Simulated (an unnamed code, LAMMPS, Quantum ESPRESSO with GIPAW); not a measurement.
# From local structure to NMR parameters in Si11B2O25

The model is an amorphous boron-doped silica of 38 atoms, Si11B2O25, relaxed by DFT.

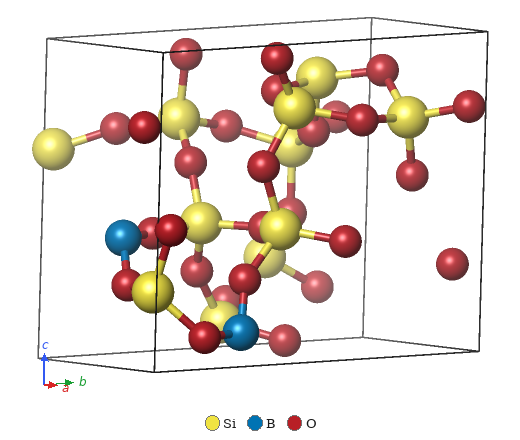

The relaxed model (silicon yellow, boron blue, oxygen red). Bonds to atoms that aren't drawn are left out. Some periodic images of atoms are drawn too.

```
atom  surroundings         further  mean bond (Å)  bridge angle (°)
 Si1            Q4       next 4 Si          1.635               149
 Si2            Q4  next 2 B, 2 Si          1.639               134
 Si3            Q4  next 1 B, 3 Si          1.634               137
 Si4            Q4       next 4 Si          1.639               130
 Si5            Q4       next 4 Si          1.633               140
 Si6            Q4       next 4 Si          1.633               148
 Si7            Q4  next 1 B, 3 Si          1.633               136
 Si8            Q4       next 4 Si          1.634               138
 Si9            Q4  next 1 B, 3 Si          1.638               130
Si10            Q4       next 4 Si          1.636               135
Si11            Q4  next 1 B, 3 Si          1.632               151
 B12          B[3]       next 3 Si          1.371               143
 B13          B[3]       next 3 Si          1.373               146
```

Q: Estimate the NMR parameters of these atoms (PBE; GIPAW shieldings, PAW field gradients).

Reference lines, from the same functional and files: 29Si: δ = (307.6 − σ) / 1.246, zero at TMS, fitted to 11 measured sites in Al2Si2O5(OH)4, Al2SiO5, BaSiO3, Li2Si2O5, LiAlSi2O6, Mg3Si4O10(OH)2, Na2Si2O5, SiO2 and SrLi2SiO4 and others, with a scatter of 1.4 ppm (standard error over the points kept); 11B: δ = (94.1 − σ) / 0.982, zero at BF3·OEt2, fitted to 4 measured sites in BN, Ca(BH4)2, CaB2Si2O8 and Na2Al2B2O7, with a scatter of 0.19 ppm (standard error over the points kept). Those crystals were relaxed in atoms and cell by the unnamed code on the PAW set used for this model (soft_1). The σ that goes into the lines is σ_iso plus the shape term of a spherical sample, 6.9 ppm here. The silicon line rests on four-coordinate oxides alone. NaBH4 (an ordered model of a disordered phase, 8 ppm off the line) was left out of the boron fit. Of the shifts, some of 29Si (fitted from -108.5 to -68 ppm) lie beyond the fitted range, where the error can exceed the scatter.

σ_iso holds no macroscopic shape term. C_Q is for 11B.

```
atom  σ_iso (ppm)  span (ppm)  δ_iso (ppm)  C_Q (MHz)   η_Q
 Si1        440.5        28.4       -112.2          -     -
 Si2        423.1        44.3        -98.2          -     -
 Si3        430.8        38.7       -104.4          -     -
 Si4        418.6        26.1        -94.6          -     -
 Si5        429.0        18.9       -103.0          -     -
 Si6        437.2        22.5       -109.6          -     -
 Si7        425.0        19.7        -99.7          -     -
 Si8        428.3        19.2       -102.4          -     -
 Si9        420.6        34.4        -96.3          -     -
Si10        422.5        25.3        -97.7          -     -
Si11        443.1        17.3       -114.3          -     -
 B12         77.1        13.3         10.3       2.41  0.22
 B13         77.1        11.6         10.2       2.53  0.08
```

Over the 11 sites of class Q4, δ_iso falls with the mean bridging angle, by 0.86 ppm for each degree (correlation -0.97). The shares of structural units belong to this one small cell, cooled at 10 K/ps, and are not those of a real glass; strain and the lack of motion tend to raise C_Q of tetrahedral and modifier sites. The response used a single k-point, (¼, ¼, ¼). In tests on three oxide cells of about 25 atoms that left errors of 1 to 3.5 ppm on Si and Al, under 1 ppm on B, Li and H and 5 to 12 ppm on O (r.m.s., against a shifted 2×2×2 mesh); other nuclei were not tested. Spans missed by up to 10 ppm on Si and Al and by tens of ppm on O, so none are given for anions.

Wall times in the study that this comes from, which may hold more runs than are used here (PBE, Si11B2O25, 38 atoms), on shared hosts:

| program | run | k-mesh | cutoff | hardware | wall time |
| --- | --- | --- | --- | --- | --- |
| unnamed code | SCF and fields at the nuclei | 2×2×2 | 420 eV | 5 threads of Intel Xeon at 2.30GHz | 15 s |

Each time is that of one step. Some steps read the files of earlier runs, which need not all be listed here.

[Logs are printed without paths, hosts, clocks, repeated set-up lines and the standing remarks that a program may print on its own settings, such as how far it seeks lower states.]

[Hosts, paths, dates, database ids (printed as entryN), source tags and the programs' standing remarks are cut or masked in the printed files.]

[Where a shifted k mesh is named, it is that of the shielding runs; field gradients and relaxations by the unnamed code can have run on the unshifted mesh.]

[This study's Quantum ESPRESSO runs used a patched development version (8.0dev).]
